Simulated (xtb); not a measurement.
## Run report: CH4F2NSn (charge −1), molecular dynamics (part 1 of 2)

CH4F2NSn, charge −1, computed with GFN1-xTB (xtb 6.7.1).

The dynamics carries a metadynamics bias. The geometry was optimised with GFN2-xTB.

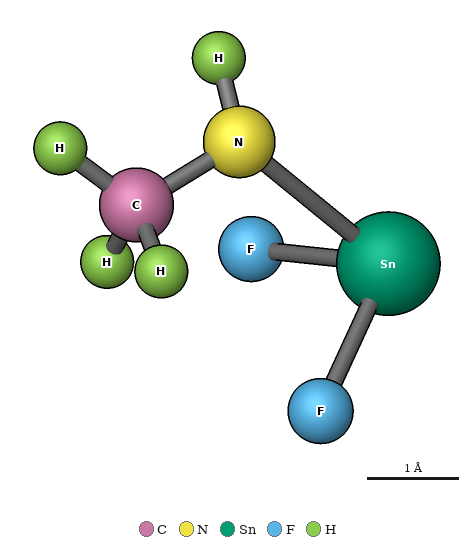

Fig. 1: The starting structure (ball-and-stick view, seen at a tilt). Sticks mark near contacts. Bond lengths as drawn: C–H 1.09 to 1.11 Å, C–N 1.39 Å, F–Sn 2.11 to 2.13 Å, H–N 1.02 Å and N–Sn 2.45 Å.

## Input (struc.tmol)
```
$coord
     -0.927024047696     -1.071686361989      1.436210751977  c
      1.599218527487     -0.642076024816      0.831611775664  n
      2.271983704567      1.205900380538     -3.350658273765  sn
     -1.102265910137     -0.617367855737     -4.409195921379  f
      0.733748528848      4.361557815503     -1.379488732620  f
     -1.677037449299     -2.546799015967      0.197196700557  h
     -2.027997385165      0.613108413052      0.869867391331  h
     -1.290527985577     -1.424796806184      3.438154483061  h
      2.586953806389      0.034478053144      2.333985618716  h
$end
```

## File xtb.inp
```
$md
   temp=400
   time=1
   step=4
   dump=40
   hmass=4
   shake=1
   sccacc=2
$metadyn
   kpush=0.09
   alp=0.6
$wall
   potential=logfermi
   sphere: 9.3, all
$end
```

Machine: 1 thread of Intel Xeon (Granite Rapids), 64 GiB of memory available, shared host.

Run as:
```bash
xtb --metadyn 50 --input xtb.inp -c -1 --gfn 1 -- struc.tmol > out.txt 2> xtb.err
```

## What the program printed
```
* xtb version 6.7.1
   ID    Z sym.   atoms
    1    6 c      1
    2    7 n      2
    3   50 sn     3
    4    9 f      4, 5
    5    1 h      6-9
spherical wallpotential with radius    4.9213485 Å

           -------------------------------------------------
          |                Calculation Setup                |
           -------------------------------------------------

          program call               : xtb --metadyn 50 --input xtb.inp -c -1 --gfn 1 -- struc.tmol
          coordinate file            : struc.tmol
          omp threads                :                     1

           -------------------------------------------------
          |                 G F N 1 - x T B                 |
           -------------------------------------------------

      * Hamiltonian:
        H0-scaling (s, p, d)           1.850000    2.250000    2.000000
        zeta-weighting                 0.000000
      * Dispersion:
        s8                             2.400000
        a1                             0.630000
        a2                             5.000000
        s9                             0.000000
      * Repulsion:
        kExp                           1.500000
        rExp                           1.000000
      * Coulomb:
        alpha                          2.000000
        third order                    atomic
        anisotropic                    false
      * Halogen bond correction:
        rad-scale                      1.300000
        damping                        0.440000

          ...................................................
          :                      SETUP                      :
          :.................................................:
          :  # basis functions                  34          :
          :  # atomic orbitals                  33          :
          :  # shells                           19          :
          :  # electrons                        32          :
          :  # halogen bonds                     0          :
          :  max. iterations                   250          :
          :  Hamiltonian                  GFN1-xTB          :
          :  restarted?                      false          :
          :  GBSA solvation                  false          :
          :  PC potential                    false          :
          :  electronic temp.          300.0000000     K    :
          :  accuracy                    1.0000000          :
          :  -> integral cutoff          0.2500000E+02      :
          :  -> integral neglect         0.1000000E-07      :
          :  -> SCF convergence          0.1000000E-05 Eh   :
          :  -> wf. convergence          0.2000000E-04 e    :
          :  Broyden damping             0.4000000          :
          :  net charge                         -1          :
          :  unpaired electrons                  0          :
          ...................................................

 iter      E             dE          RMSdq      gap      omega  full diag
   1    -20.6168063 -0.206168E+02  0.673E+00    2.39       0.0  T
   2    -20.6267839 -0.997765E-02  0.411E+00    2.60       1.0  T
   3    -20.6267098  0.740635E-04  0.493E-01    2.53       1.0  T
   4    -20.6274836 -0.773748E-03  0.116E-01    2.57       1.0  T
   5    -20.6275300 -0.463931E-04  0.697E-03    2.56       4.8  T
   6    -20.6275302 -0.213261E-06  0.448E-03    2.56       7.4  T
   7    -20.6275303 -0.638607E-07  0.753E-04    2.56      44.2  T
   8    -20.6275303 -0.129656E-08  0.214E-04    2.56     155.9  T
   9    -20.6275303 -0.231569E-09  0.188E-05    2.56    1771.3  T
  10    -20.6275303 -0.108358E-11  0.110E-05    2.56    3019.4  T

   *** convergence criteria satisfied after 10 iterations ***

         #    Occupation            Energy/Eh            Energy/eV
      -------------------------------------------------------------
         1        2.0000           -0.7319281             -19.9168
       ...           ...                  ...                  ...
        10        2.0000           -0.2674465              -7.2776
        11        2.0000           -0.2646667              -7.2019
        12        2.0000           -0.2567908              -6.9876
        13        2.0000           -0.2542857              -6.9195
        14        2.0000           -0.2490971              -6.7783
        15        2.0000           -0.2084835              -5.6731
        16        2.0000           -0.1334350              -3.6310 (HOMO)
        17                         -0.0394047              -1.0723 (LUMO)
        18                         -0.0174854              -0.4758
        19                          0.0405471               1.1033
        20                          0.0752921               2.0488
        21                          0.1155865               3.1453
       ...                                ...                  ...
        33                          0.6513027              17.7228
      -------------------------------------------------------------
                  HL-Gap            0.0940303 Eh            2.5587 eV
             Fermi-level           -0.0864199 Eh           -2.3516 eV

 SCC (total)                   0 d,  0 h,  0 min,  0.005 sec
 SCC setup                      ...        0 min,  0.000 sec (  1.057%)
 Dispersion                     ...        0 min,  0.000 sec (  0.477%)
 classical contributions        ...        0 min,  0.000 sec (  0.187%)
 integral evaluation            ...        0 min,  0.001 sec ( 25.109%)
 iterations                     ...        0 min,  0.001 sec ( 28.407%)
 molecular gradient             ...        0 min,  0.002 sec ( 43.230%)
 printout                       ...        0 min,  0.000 sec (  1.422%)

         :::::::::::::::::::::::::::::::::::::::::::::::::::::
         ::                     SUMMARY                     ::
         :::::::::::::::::::::::::::::::::::::::::::::::::::::
         :: total energy             -20.549022862023 Eh    ::
         :: gradient norm              0.105774101763 Eh/a0 ::
         :: HOMO-LUMO gap              2.558694254277 eV    ::
         ::.................................................::
         :: SCC energy               -20.627530263627 Eh    ::
         :: -> electrostatic           0.234889133535 Eh    ::
         :: repulsion energy           0.081180940698 Eh    ::
         :: dispersion energy         -0.002673539095 Eh    ::
         :: halogen bond corr.         0.000000000000 Eh    ::
         :: add. restraining           0.000000000000 Eh    ::
         :: total charge              -1.000000000000 e     ::
         :::::::::::::::::::::::::::::::::::::::::::::::::::::

           -------------------------------------------------
          |                Property Printout                |
           -------------------------------------------------

    * Orbital Energies and Occupations

         #    Occupation            Energy/Eh            Energy/eV
      -------------------------------------------------------------
         1        2.0000           -0.7319281             -19.9168
       ...           ...                  ...                  ...
         4        2.0000           -0.4983009             -13.5595
         5        2.0000           -0.4067910             -11.0693
         6        2.0000           -0.3369425              -9.1687
         7        2.0000           -0.3096495              -8.4260
         8        2.0000           -0.2835891              -7.7169
         9        2.0000           -0.2724929              -7.4149
        10        2.0000           -0.2674465              -7.2776
        11        2.0000           -0.2646667              -7.2019
        12        2.0000           -0.2567908              -6.9876
        13        2.0000           -0.2542857              -6.9195
        14        2.0000           -0.2490971              -6.7783
        15        2.0000           -0.2084835              -5.6731
        16        2.0000           -0.1334350              -3.6310 (HOMO)
        17                         -0.0394047              -1.0723 (LUMO)
        18                         -0.0174854              -0.4758
        19                          0.0405471               1.1033
        20                          0.0752921               2.0488
        21                          0.1155865               3.1453
        22                          0.1434517               3.9035
        23                          0.1519299               4.1342
        24                          0.1692258               4.6049
        25                          0.1798797               4.8948
        26                          0.1916396               5.2148
        27                          0.3944177              10.7327
       ...                                ...                  ...
        33                          0.6513027              17.7228
      -------------------------------------------------------------
                  HL-Gap            0.0940303 Eh            2.5587 eV
             Fermi-level           -0.0864199 Eh           -2.3516 eV

  Mulliken/CM5 charges         n(s)   n(p)   n(d)
     1c     0.10033  0.02037   0.955  2.944  0.000
     2n    -0.61467 -0.93338   1.483  4.131  0.000
     3sn    0.46794  0.52970   1.992  1.174  0.367
     4f    -0.49408 -0.51346   1.861  5.633  0.000
     5f    -0.50554 -0.52304   1.865  5.641  0.000
     6h    -0.02227  0.04124   1.022  0.000  0.000
     7h    -0.00605  0.05691   1.006  0.000  0.000
     8h    -0.05733  0.00260   1.057  0.000  0.000
     9h     0.13166  0.31906   0.868  0.000  0.000

Wiberg/Mayer (AO) data.
largest (>0.10) Wiberg bond orders for each atom

 ---------------------------------------------------------------------------
     #   Z sym  total        # sym  WBO       # sym  WBO       # sym  WBO
 ---------------------------------------------------------------------------
     1   6 c    3.990 --     2 n    1.025     6 h    0.989     8 h    0.982
                             7 h    0.982
     2   7 n    2.855 --     1 c    1.025     9 h    0.971     3 sn   0.775
     3  50 sn   2.481 --     4 f    0.853     5 f    0.828     2 n    0.775
     4   9 f    0.891 --     3 sn   0.853
     5   9 f    0.870 --     3 sn   0.828
     6   1 h    1.033 --     1 c    0.989
     7   1 h    1.019 --     1 c    0.982
     8   1 h    1.016 --     1 c    0.982
     9   1 h    0.993 --     2 n    0.971
 ---------------------------------------------------------------------------

Topologies differ in total number of bonds
Writing topology from bond orders to xtbtopo.mol

 dipole moment from electron density (au)
     X       Y       Z
   1.1588  -0.7821   0.8477  total (Debye):    4.156

           -------------------------------------------------
          | TOTAL ENERGY              -20.549022862023 Eh   |
          | GRADIENT NORM               0.105774101763 Eh/α |
          | HOMO-LUMO GAP               2.558694254277 eV   |
           -------------------------------------------------
           -------------------------------------------------
          |                  Meta Dynamics                  |
           -------------------------------------------------
 trajectories on xtb.trj or xtb.trj.<n>

 MD time /ps        :    1.00
 dt /fs             :    4.00
 SCC accuracy       :    2.00
 temperature /K     :  400.00
 max steps          :   250
 block length (av.) :  1250
 dumpstep(trj) /fs  :   40.00    10
 dumpstep(coords)/fs: 1000.00   250
 H atoms mass (amu) :     4
 # deg. of freedom  :    23
 SHAKE on. # bonds  :           4  all: F
 Berendsen THERMOSTAT on
 --- metadynamics parameter ---
 kpush  :    0.090
 alpha  :    0.600
 update :      50
         time (ps)    <Epot>      Ekin   <T>   T     Etot
      0    0.00      0.00000   0.0340    0.    0.   -20.51368
    200    0.80    -20.44649   0.0392  982. 1076.   -20.52799
 average properties
 Epot               :  -20.468859157176066
 Epot (accurate SCC):  -20.551069287158910
 Ekin               :   3.4245492790703567E-002
 Etot               :  -20.434613664385360
 T                  :   940.33752418661504
 normal exit of md()

------------------------------------------------------------------------
------------------------------------------------------------------------
 total:
 *  cpu-time:     0 d,  0 h,  0 min,  1.082 sec
 * ratio c/w:     1.000 speedup
 SCF:
 *  cpu-time:     0 d,  0 h,  0 min,  0.005 sec
 * ratio c/w:     1.000 speedup
 MD:
 *  cpu-time:     0 d,  0 h,  0 min,  1.072 sec
 * ratio c/w:     1.000 speedup
```

## Standard error
```
normal termination of xtb
```
